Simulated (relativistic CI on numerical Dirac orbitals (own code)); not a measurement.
**Relativistic CI calculation for Th⁴⁺**

System: Th⁴⁺.
Method: Dirac-Coulomb-Breit CI, KLI orbitals optimised for each configuration, model QED (radiative potential, 1s self-energy scaled to tabulated hydrogen-like ionisation energies), multiplet model of core-to-valence dipole absorption in a parametric crystal field (relativistic CI on numerical Dirac orbitals, in-house).

## Input
```
atom Th  Z=90  charge=4  electrons=86
nucleus A=232  rms_radius_fm=5.7848
hamiltonian dirac-coulomb  breit=on  qed=on  c_scale=1
orbitals kli  potential=per-configuration
slater_scale 1
correlation none
mixing on
configurations
  [Xe] 4f14 5d10 6s2 6p6
  [Ar] 3d9 4s2 4p6 4d10 4f14 5s2 5p6 5d10 5f 6s2 6p6
end
absorption M4,5 T=300 lorentz=3 gauss=0.5
crystal_field D3h B20=-160 B40=-3130 B60=-2110 B66=1730
```

Hardware: 1 CPU thread, shared host.

The program writes its results to a structured record and prints no log; tables and figures of this report are taken from that record.

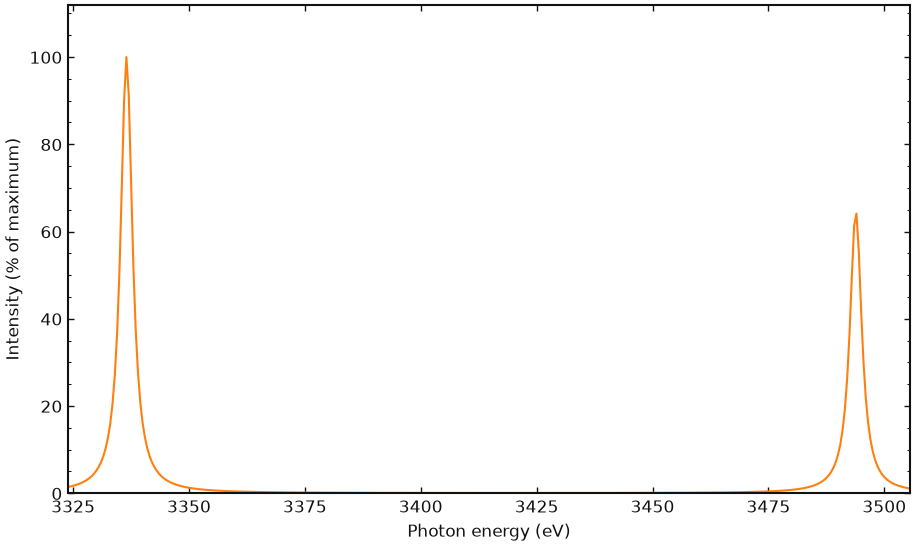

**Figure 1.** M₄,₅ X-ray absorption of Th⁴⁺, [Rn], in a field of D3h symmetry with B20 = −160, B40 = −3,130, B60 = −2,110, B66 = 1,730 cm⁻¹ (Wybourne parameters). Multiplet model: relativistic Dirac–Coulomb–Breit theory, one configuration a step, Slater integrals scaled by 1, 300 K, Voigt broadening (Lorentzian 3 eV, Gaussian 0.5 eV full widths), computed with a radial Dirac CI code. The main maxima lie at 3336.5 eV (100) and 3493.9 eV (64), heights in % of the largest; the centroid is at 3398.3 eV. The lower edge holds 0.61 of the intensity (branching ratio, edges parted at 3415 eV), and the core spin-orbit splitting of the orbitals is 163 eV. The ground state has S = 0.00.

## Results in brief

| quantity | value |
| --- | --- |
| outcome | converged |

## Remarks

Limits: free-ion energies, so absolute edge positions are off by a few eV from solids.
